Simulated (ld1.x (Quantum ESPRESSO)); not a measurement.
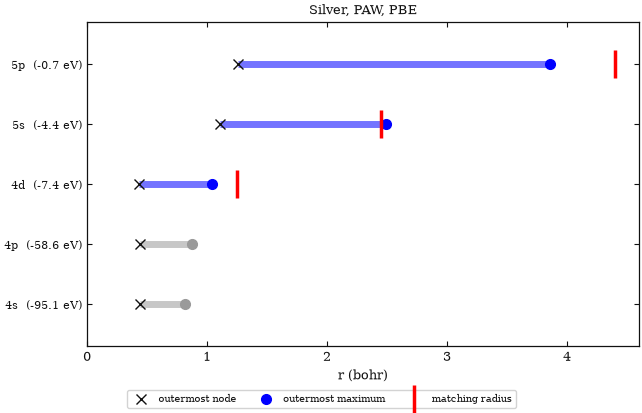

**Figure 1.** Outer shells of the all-electron reference atom: each bar runs from the outermost node (or the nucleus) to the outermost maximum of u(r); the tick is the radius chosen for the pseudo-wave. Shells without a tick have no pseudo-wave of their own. Levels, nodes and maxima are from ld1.x, scalar-relativistic.

- Radii against the shells: 4d: 1.25 bohr, outside the maximum; 5s: 2.45 bohr, between node and maximum; 5p: 4.40 bohr, outside the maximum. No test for ghost states or cutoffs was run on this potential, so its soundness isn't shown.

## Ag: pseudopotential generation (part 1 of 2)

System: silver (Ag, Z = 47), core [Kr], reference valence 4d10 5s1 5p0, valence charge 11.
Method: PAW potential, PBE, fully relativistic, made with ld1.x (Quantum ESPRESSO) 7.5.

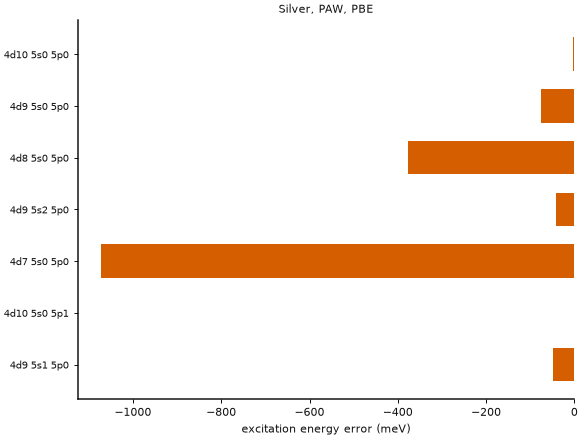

**Figure 2.** Errors, all-electron minus pseudo, of the energies of valence configurations relative to the unpolarised reference 4d10 5s1 5p0.

- Worst configuration: 4d7 5s0 5p0 (charge +4): the error is -1072 meV on an all-electron energy of +117.78 eV relative to the reference, or 0.91 %.
- Errors in meV: 4d10 5s0 5p0: -3.6; 4d9 5s0 5p0: -75; 4d8 5s0 5p0: -376; 4d9 5s2 5p0: -42; 4d7 5s0 5p0: -1072; 4d10 5s0 5p1: -1.2; 4d9 5s1 5p0: -50.

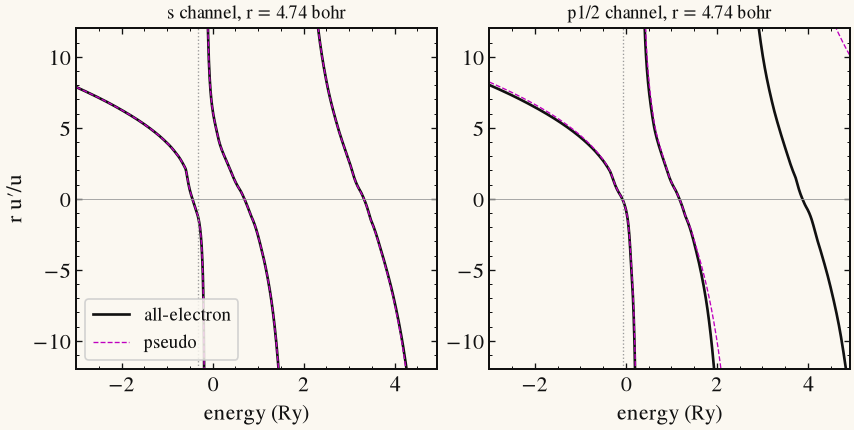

**Figure 3.** Logarithmic derivatives r u′/u at the test radius against energy, all-electron atom (solid) and pseudo-atom (dashed). Here u = r R(r). The dotted line marks the reference energy of the channel. Not drawn: p3/2: not judged; d3/2: not judged; d5/2: not judged.

- Poles, where the radial function vanishes at the test radius: s: all-electron at -0.2 and 1.8 Ry, pseudo at -0.2 and 1.8 Ry; p1/2: all-electron at 0.3 and 2.4 Ry, pseudo at 0.3 and 2.9 Ry.
- Zeros of the logarithmic derivative: s: all-electron -0.4, 0.7 and 3.3 Ry, pseudo -0.4, 0.7 and 3.3 Ry; p1/2: all-electron -0.1, 1.2 and 3.9 Ry, pseudo -0.1 and 1.2 Ry.

These pictures come from the run below.

## Input
```
 &input
   title='Ag', zed=47., rel=2, dft='PBE', iswitch=3,
   config='[Kr] 4d10 5s1 5p0', rel_dist='average',
   nld=5, rlderiv=4.75, eminld=-3.0, emaxld=5.0, deld=0.02
 /
 &inputp
   pseudotype=3, lpaw=.true., tm=.true., lloc=-2, rcloc=3.30,
   nlcc=.true., rcore=1.00,
   which_augfun='PSQ', rmatch_augfun_nc=.true.,
   file_pseudopw='Ag.UPF', file_wfcaegen='ae.wfc', file_wfcncgen='nc.wfc', file_beta='beta', file_chi='chi', file_wfcusgen='us.wfc'
 /
6
5S  1  0   1.00   0.00  2.05  2.45  0.0
5S  1  0   0.00   2.15  2.05  2.45  0.0
5P  2  1   0.00   0.00  3.20  4.40  0.0
5P  2  1   0.00   1.15  3.20  4.40  0.0
4D  3  2  10.00   0.00  1.15  1.25  0.0
4D  3  2   0.00   4.55  1.15  1.25  0.0
 &test
   configts(1)='4d10 5s1 5p0'
 /
```

## Input of the test run
```
 &input
   title='Ag', zed=47., rel=2, dft='PBE', iswitch=2,
   config='[Kr] 4d10 5s1 5p0', rel_dist='average'
 /
 &test
   file_pseudo='Ag.UPF', nconf=8,
   configts(1)='4d10 5s1 5p0',
   configts(2)='4d10 5s0 5p0',
   configts(3)='4d9 5s0 5p0',
   configts(4)='4d8 5s0 5p0',
   configts(5)='4d9 5s2 5p0',
   configts(6)='4d7 5s0 5p0',
   configts(7)='4d10 5s0 5p1',
   configts(8)='4d9 5s1 5p0'
 /
```

Run as:
```bash
ld1.x < Ag.in > Ag.out
```

## Output
```
     Program LD1 v.7.5
     --------------------------- All-electron run ----------------------------

     Ag
     dirac relativistic calculation

     atomic number is 47.00
     dft =PBE   lsd =0 sic =0 latt =0  beta=0.20 tr2=1.0E-14
     Exchange-correlation= PBE
                           (   1   4   3   4   0   0   0)
     mesh =1237 r(mesh) =  99.46963 a.u. xmin = -7.00 dx = 0.01250
     1 Ry =  13.60569312 eV, c = 137.03599908

     n l j   nl                  e(Ry)          e(Ha)          e(eV)
     Spin orbit split results
     1 0 0.5 1S 1( 2.00)     -1860.6599      -930.3300    -25315.5680
     2 0 0.5 2S 1( 2.00)      -273.8829      -136.9415     -3726.3670
     2 1 0.5 2P 1( 2.00)      -254.5090      -127.2545     -3462.7719
     2 1 1.5 2P 1( 4.00)      -241.6227      -120.8113     -3287.4438
     3 0 0.5 3S 1( 2.00)       -50.2127       -25.1064      -683.1791
     3 1 0.5 3P 1( 2.00)       -42.5076       -21.2538      -578.3449
     3 1 1.5 3P 1( 4.00)       -40.2334       -20.1167      -547.4030
     4 0 0.5 4S 1( 2.00)        -6.9819        -3.4910       -94.9941
     4 1 0.5 4P 1( 2.00)        -4.5601        -2.2801       -62.0437
     4 1 1.5 4P 1( 4.00)        -4.1864        -2.0932       -56.9595
     3 2 1.5 3D 1( 4.00)       -26.5975       -13.2988      -361.8780
     3 2 2.5 3D 1( 6.00)       -26.1396       -13.0698      -355.6473
     4 2 1.5 4D 1( 4.00)        -0.5720        -0.2860        -7.7820
     4 2 2.5 4D 1( 6.00)        -0.5310        -0.2655        -7.2253
     5 0 0.5 5S 1( 1.00)        -0.3238        -0.1619        -4.4058
     5 1 0.5 5P 1( 0.00)        -0.0598        -0.0299        -0.8141
     5 1 1.5 5P 1( 0.00)        -0.0518        -0.0259        -0.7046
     Averaged results
     1 0     1S 1( 2.00)     -1860.6599      -930.3300    -25315.5680
     2 0     2S 1( 2.00)      -273.8829      -136.9415     -3726.3670
     2 1     2P 1( 6.00)      -245.9181      -122.9591     -3345.8865
     3 0     3S 1( 2.00)       -50.2127       -25.1064      -683.1791
     3 1     3P 1( 6.00)       -40.9914       -20.4957      -557.7169
     4 0     4S 1( 2.00)        -6.9819        -3.4910       -94.9941
     4 1     4P 1( 6.00)        -4.3110        -2.1555       -58.6543
     3 2     3D 1(10.00)       -26.3228       -13.1614      -358.1396
     4 2     4D 1(10.00)        -0.5474        -0.2737        -7.4480
     5 0     5S 1( 1.00)        -0.3238        -0.1619        -4.4058
     5 1     5P 1( 0.00)        -0.0545        -0.0272        -0.7411

     final scf error:  1.4E-15 reached in  28 iterations

     Etot =  -10634.487715 Ry,   -5317.243857 Ha, -144689.576367 eV

     Ekin =   11129.560654 Ry,    5564.780327 Ha,  151425.386858 eV
     Encl =  -25790.798829 Ry,  -12895.399415 Ha, -350901.694265 eV
     Eh   =    4325.638846 Ry,    2162.819423 Ha,   58853.314706 eV
     Exc  =    -298.888387 Ry,    -149.444193 Ha,   -4066.583666 eV

     normalization and overlap integrals

     s(1S/1S) =  1.000000  <r> =   0.0311  <r2> =    0.0013  r(max) =   0.0202
     s(2S/2S) =  1.000000  <r> =   0.1345  <r2> =    0.0214  r(max) =   0.1136
     s(2P/2P) =  1.000000  <r> =   0.1141  <r2> =    0.0160  r(max) =   0.0885
     s(2P/2P) =  1.000000  <r> =   0.1192  <r2> =    0.0173  r(max) =   0.0930
     s(3S/3S) =  1.000000  <r> =   0.3683  <r2> =    0.1553  r(max) =   0.3328
     s(3P/3P) =  1.000000  <r> =   0.3600  <r2> =    0.1507  r(max) =   0.3206
     s(3P/3P) =  1.000000  <r> =   0.3709  <r2> =    0.1598  r(max) =   0.3287
     s(4S/4S) =  1.000000  <r> =   0.9121  <r2> =    0.9435  r(max) =   0.8186
     s(4P/4P) =  1.000000  <r> =   0.9797  <r2> =    1.1012  r(max) =   0.8606
     s(4P/4P) =  1.000000  <r> =   1.0114  <r2> =    1.1743  r(max) =   0.8824
     s(3D/3D) =  1.000000  <r> =   0.3437  <r2> =    0.1409  r(max) =   0.2725
     s(3D/3D) =  1.000000  <r> =   0.3472  <r2> =    0.1436  r(max) =   0.2759
     s(4D/4D) =  1.000000  <r> =   1.4025  <r2> =    2.4486  r(max) =   1.0252
     s(4D/4D) =  1.000000  <r> =   1.4290  <r2> =    2.5507  r(max) =   1.0381
     s(5S/5S) =  1.000000  <r> =   3.1662  <r2> =   11.7180  r(max) =   2.4902
     s(5P/5P) =  1.000000  <r> =   5.1650  <r2> =   32.6579  r(max) =   3.7149
     s(5P/5P) =  1.000000  <r> =   5.4395  <r2> =   36.2386  r(max) =   3.9054

     ------------------------ End of All-electron run ------------------------

     --------------------- Generating PAW atomic setup --------------------

      Generating local potential from pseudized AE potential:
      Matching radius rcloc =   3.3000
      Enforcing V''(0)=0 (lloc=-2)

      Local pseudo, rcloc= 3.320 Estimated cut-off energy=     2.90 Ry

      Computing core charge for nlcc:

       r > 1.01 : true rho core
       r < 1.01 : rho core = a sin(br)/r    a=  14.43  b=   2.40

      Integrated core pseudo-charge :   9.62

     Fully relativistic calculation: |psi|^2

     Wfc 5S LC norm =  0.99996362 SC norm =  0.00003607 missing  0.00000031
     Speed at rcutus      0.468 a.u.,  v/c =  0.003417,  (v/c)^2 =  0.00001168

     Wfc 5P LC norm =  0.99998759 SC norm =  0.00001237 missing  0.00000004
     Speed at rcutus      0.186 a.u.,  v/c =  0.001357,  (v/c)^2 =  0.00000184

     Wfc 5P LC norm =  0.99998901 SC norm =  0.00000984 missing  0.00000115
     Speed at rcutus      0.188 a.u.,  v/c =  0.001369,  (v/c)^2 =  0.00000187

     Wfc 4D LC norm =  0.99979230 SC norm =  0.00020770 missing  0.00000000
     Speed at rcutus      1.888 a.u.,  v/c =  0.013777,  (v/c)^2 =  0.00018980

     Wfc 4D LC norm =  0.99979835 SC norm =  0.00020164 missing  0.00000002
     Speed at rcutus      1.889 a.u.,  v/c =  0.013785,  (v/c)^2 =  0.00019003
      Wfc-us  5S rcutus= 2.459  Estimated cut-off energy=     7.30 Ry
      Wfc-us  5S rcutus= 2.459  Estimated cut-off energy=    12.57 Ry
      Wfc-us  5P rcutus= 4.370  Estimated cut-off energy=     3.99 Ry
      Wfc-us  5P rcutus= 4.370  Estimated cut-off energy=     3.96 Ry
      Wfc-us  5P rcutus= 4.370  Estimated cut-off energy=     8.64 Ry
      Wfc-us  5P rcutus= 4.370  Estimated cut-off energy=     8.53 Ry
      Wfc-us  4D rcutus= 1.252  Estimated cut-off energy=    72.27 Ry
      Wfc-us  4D rcutus= 1.252  Estimated cut-off energy=    72.17 Ry
      Wfc-us  4D rcutus= 1.252  Estimated cut-off energy=    97.98 Ry
      Wfc-us  4D rcutus= 1.252  Estimated cut-off energy=    96.67 Ry

     Required augmentation: PSQ   radius:    4.400000

     Q pseudized with Bessel functions
     Expected ecutrho=     333.3976 due to l1=  2   l2=  2

     Estimated PAW energy = -355.855456 Ryd

     The PAW screened D coefficients
     0.11839     0.17503     0.00000     0.00000     0.00000     0.00000
     0.00000     0.00000     0.00000     0.00000
     0.17503     0.24071     0.00000     0.00000     0.00000     0.00000
     0.00000     0.00000     0.00000     0.00000
     0.00000     0.00000     0.01161     0.00000     0.01666     0.00000
     0.00000     0.00000     0.00000     0.00000
     0.00000     0.00000     0.00000     0.01831     0.00000     0.02247
     0.00000     0.00000     0.00000     0.00000
     0.00000     0.00000     0.01666     0.00000    -0.11287     0.00000
     0.00000     0.00000     0.00000     0.00000
     0.00000     0.00000     0.00000     0.02247     0.00000    -0.07148
     0.00000     0.00000     0.00000     0.00000
     0.00000     0.00000     0.00000     0.00000     0.00000     0.00000
    -6.32667     0.00000    -3.88489     0.00000
     0.00000     0.00000     0.00000     0.00000     0.00000     0.00000
     0.00000    -6.13203     0.00000    -3.80205
     0.00000     0.00000     0.00000     0.00000     0.00000     0.00000
    -3.88489     0.00000    -4.02619     0.00000
     0.00000     0.00000     0.00000     0.00000     0.00000     0.00000
     0.00000    -3.80205     0.00000    -3.94983

     The PAW descreened D coefficients (US)
     0.06319     0.07076     0.00000     0.00000     0.00000     0.00000
     0.00000     0.00000     0.00000     0.00000
     0.07076     0.05928     0.00000     0.00000     0.00000     0.00000
     0.00000     0.00000     0.00000     0.00000
     0.00000     0.00000    -0.04205     0.00000    -0.07626     0.00000
     0.00000     0.00000     0.00000     0.00000
     0.00000     0.00000     0.00000    -0.03870     0.00000    -0.07236
     0.00000     0.00000     0.00000     0.00000
     0.00000     0.00000    -0.07626     0.00000    -0.22625     0.00000
     0.00000     0.00000     0.00000     0.00000
     0.00000     0.00000     0.00000    -0.07236     0.00000    -0.25801
     0.00000     0.00000     0.00000     0.00000
     0.00000     0.00000     0.00000     0.00000     0.00000     0.00000
    -6.07017     0.00000    -3.65350     0.00000
     0.00000     0.00000     0.00000     0.00000     0.00000     0.00000
     0.00000    -5.88572     0.00000    -3.57457
     0.00000     0.00000     0.00000     0.00000     0.00000     0.00000
    -3.65350     0.00000    -3.80396     0.00000
     0.00000     0.00000     0.00000     0.00000     0.00000     0.00000
     0.00000    -3.57457     0.00000    -3.70194

     ------------------- End of pseudopotential generation -------------------

     --------------------------- All-electron run ----------------------------

     Ag
     dirac relativistic calculation

     atomic number is 47.00
     dft = SLA  PW   PBX  PBC   lsd =0 sic =0 latt =0  beta=0.20 tr2=1.0E-14
     Exchange-correlation=  SLA  PW   PBX  PBC
                           (   1   4   3   4   0   0   0)
     mesh =1237 r(mesh) =  99.46963 a.u. xmin = -7.00 dx = 0.01250
     1 Ry =  13.60569312 eV, c = 137.03599908

     n l j   nl                  e(Ry)          e(Ha)          e(eV)
     Spin orbit split results
     1 0 0.5 1S 1( 2.00)     -1860.6599      -930.3300    -25315.5680
     2 0 0.5 2S 1( 2.00)      -273.8829      -136.9415     -3726.3670
     2 1 0.5 2P 1( 2.00)      -254.5090      -127.2545     -3462.7719
     2 1 1.5 2P 1( 4.00)      -241.6227      -120.8113     -3287.4438
     3 0 0.5 3S 1( 2.00)       -50.2127       -25.1064      -683.1791
     3 1 0.5 3P 1( 2.00)       -42.5076       -21.2538      -578.3449
     3 1 1.5 3P 1( 4.00)       -40.2334       -20.1167      -547.4030
     4 0 0.5 4S 1( 2.00)        -6.9819        -3.4910       -94.9941
     4 1 0.5 4P 1( 2.00)        -4.5601        -2.2801       -62.0437
     4 1 1.5 4P 1( 4.00)        -4.1864        -2.0932       -56.9595
     3 2 1.5 3D 1( 4.00)       -26.5975       -13.2988      -361.8780
     3 2 2.5 3D 1( 6.00)       -26.1396       -13.0698      -355.6473
     4 2 1.5 4D 1( 4.00)        -0.5720        -0.2860        -7.7820
     4 2 2.5 4D 1( 6.00)        -0.5310        -0.2655        -7.2253
     5 0 0.5 5S 1( 1.00)        -0.3238        -0.1619        -4.4058
     5 1 0.5 5P 1( 0.00)        -0.0598        -0.0299        -0.8141
     5 1 1.5 5P 1( 0.00)        -0.0518        -0.0259        -0.7046
     Averaged results
     1 0     1S 1( 2.00)     -1860.6599      -930.3300    -25315.5680
     2 0     2S 1( 2.00)      -273.8829      -136.9415     -3726.3670
     2 1     2P 1( 6.00)      -245.9181      -122.9591     -3345.8865
     3 0     3S 1( 2.00)       -50.2127       -25.1064      -683.1791
     3 1     3P 1( 6.00)       -40.9914       -20.4957      -557.7169
     4 0     4S 1( 2.00)        -6.9819        -3.4910       -94.9941
     4 1     4P 1( 6.00)        -4.3110        -2.1555       -58.6543
     3 2     3D 1(10.00)       -26.3228       -13.1614      -358.1396
     4 2     4D 1(10.00)        -0.5474        -0.2737        -7.4480
     5 0     5S 1( 1.00)        -0.3238        -0.1619        -4.4058
     5 1     5P 1( 0.00)        -0.0545        -0.0272        -0.7411

     final scf error:  1.4E-15 reached in  28 iterations

     Etot =  -10634.487715 Ry,   -5317.243857 Ha, -144689.576367 eV

     Ekin =   11129.560654 Ry,    5564.780327 Ha,  151425.386858 eV
     Encl =  -25790.798829 Ry,  -12895.399415 Ha, -350901.694265 eV
     Eh   =    4325.638846 Ry,    2162.819423 Ha,   58853.314706 eV
     Exc  =    -298.888387 Ry,    -149.444193 Ha,   -4066.583666 eV

     normalization and overlap integrals

     s(1S/1S) =  1.000000  <r> =   0.0311  <r2> =    0.0013  r(max) =   0.0202
     s(2S/2S) =  1.000000  <r> =   0.1345  <r2> =    0.0214  r(max) =   0.1136
     s(2P/2P) =  1.000000  <r> =   0.1141  <r2> =    0.0160  r(max) =   0.0885
     s(2P/2P) =  1.000000  <r> =   0.1192  <r2> =    0.0173  r(max) =   0.0930
     s(3S/3S) =  1.000000  <r> =   0.3683  <r2> =    0.1553  r(max) =   0.3328
     s(3P/3P) =  1.000000  <r> =   0.3600  <r2> =    0.1507  r(max) =   0.3206
     s(3P/3P) =  1.000000  <r> =   0.3709  <r2> =    0.1598  r(max) =   0.3287
     s(4S/4S) =  1.000000  <r> =   0.9121  <r2> =    0.9435  r(max) =   0.8186
     s(4P/4P) =  1.000000  <r> =   0.9797  <r2> =    1.1012  r(max) =   0.8606
     s(4P/4P) =  1.000000  <r> =   1.0114  <r2> =    1.1743  r(max) =   0.8824
     s(3D/3D) =  1.000000  <r> =   0.3437  <r2> =    0.1409  r(max) =   0.2725
     s(3D/3D) =  1.000000  <r> =   0.3472  <r2> =    0.1436  r(max) =   0.2759
     s(4D/4D) =  1.000000  <r> =   1.4025  <r2> =    2.4486  r(max) =   1.0252
     s(4D/4D) =  1.000000  <r> =   1.4290  <r2> =    2.5507  r(max) =   1.0381
     s(5S/5S) =  1.000000  <r> =   3.1662  <r2> =   11.7180  r(max) =   2.4902
     s(5P/5P) =  1.000000  <r> =   5.1650  <r2> =   32.6579  r(max) =   3.7149
     s(5P/5P) =  1.000000  <r> =   5.4395  <r2> =   36.2386  r(max) =   3.9054

     ------------------------ End of All-electron run ------------------------

     Computing logarithmic derivative in   4.74040
     Computing logarithmic derivative in   4.74040
     Computing the partial wave expansion
     R is outside the sphere for l=    0 j= 0.50
     R is outside the sphere for l=    0 j= 0.50
     R is outside the sphere for l=    1 j= 0.50
     R is outside the sphere for l=    1 j= 0.50
     R is outside the sphere for l=    1 j= 1.50
     R is outside the sphere for l=    1 j= 1.50
     R is outside the sphere for l=    2 j= 1.50
     R is outside the sphere for l=    2 j= 1.50
     R is outside the sphere for l=    2 j= 2.50
     R is outside the sphere for l=    2 j= 2.50

     ---------------------- Testing the pseudopotential ----------------------

     Ag
     dirac relativistic calculation

     atomic number is 47.00   valence charge is 11.00
     dft = SLA  PW   PBX  PBC   lsd =0 sic =0 latt =0  beta=0.20 tr2=1.0E-14
     mesh =1237 r(mesh) =  99.46963 xmin = -7.00 dx = 0.01250

     n l  j  nl             e AE (Ry)       e PS (Ry)    De AE-PS (Ry)
     3 2 1.5 4D   1( 4.00)       -0.57197       -0.57197        0.00000
     3 2 2.5 4D   1( 6.00)       -0.53105       -0.53105        0.00000
     1 0 0.5 5S   1( 1.00)       -0.32382       -0.32382        0.00000
     2 1 0.5 5P   1( 0.00)       -0.05984       -0.05984       -0.00000
     2 1 1.5 5P   1( 0.00)       -0.05179       -0.05179        0.00000

     eps = 1.3E-16  iter =  3

     Etot =  -10634.487715 Ry,   -5317.243857 Ha, -144689.576367 eV
     Etotps =  -355.855456 Ry,    -177.927728 Ha,   -4841.660132 eV

     Ekin =     156.940951 Ry,      78.470476 Ha,    2135.290419 eV
     Encl =    -286.161410 Ry,    -143.080705 Ha,   -3893.424324 eV
     Ehrt =      72.253389 Ry,      36.126695 Ha,     983.057441 eV
     Ecxc =    -298.888387 Ry,    -149.444193 Ha,   -4066.583667 eV
     (Ecc =     -15.548204 Ry,      -7.774102 Ha,    -211.544090 eV)

     ---------------------- End of pseudopotential test ----------------------
```

## Output of the test run (extracts)
```
     ---------------------- Testing the pseudopotential ----------------------

     Ag
     dirac relativistic calculation

     atomic number is 47.00   valence charge is 11.00
     dft =SLA  PW   PBX  PBC   lsd =0 sic =0 latt =0  beta=0.20 tr2=1.0E-14
     mesh =1237 r(mesh) =  99.46963 xmin = -7.00 dx = 0.01250

     n l  j  nl             e AE (Ry)       e PS (Ry)    De AE-PS (Ry)
     3 2 1.5 4D   1( 4.00)       -0.57197       -0.57197        0.00000
     3 2 2.5 4D   1( 6.00)       -0.53105       -0.53105        0.00000
     1 0 0.5 5S   1( 1.00)       -0.32382       -0.32382        0.00000
     2 1 0.5 5P   1( 0.00)       -0.05984       -0.05984       -0.00000
     2 1 1.5 5P   1( 0.00)       -0.05179       -0.05179        0.00000

     eps = 1.3E-16  iter =  3

     Etot =  -10634.487715 Ry,   -5317.243857 Ha, -144689.576367 eV
     Etotps =  -355.855456 Ry,    -177.927728 Ha,   -4841.660132 eV

     Ekin =     156.940951 Ry,      78.470476 Ha,    2135.290419 eV
     Encl =    -286.161410 Ry,    -143.080705 Ha,   -3893.424324 eV
     Ehrt =      72.253389 Ry,      36.126695 Ha,     983.057441 eV
     Ecxc =    -298.888387 Ry,    -149.444193 Ha,   -4066.583667 eV
     (Ecc =     -15.548204 Ry,      -7.774102 Ha,    -211.544090 eV)

     ---------------------- End of pseudopotential test ----------------------
```

(Continued in part 2.) Outcome of the run: generated.

Timing: the run behind this took 2.1 s on one thread (processor not recorded).
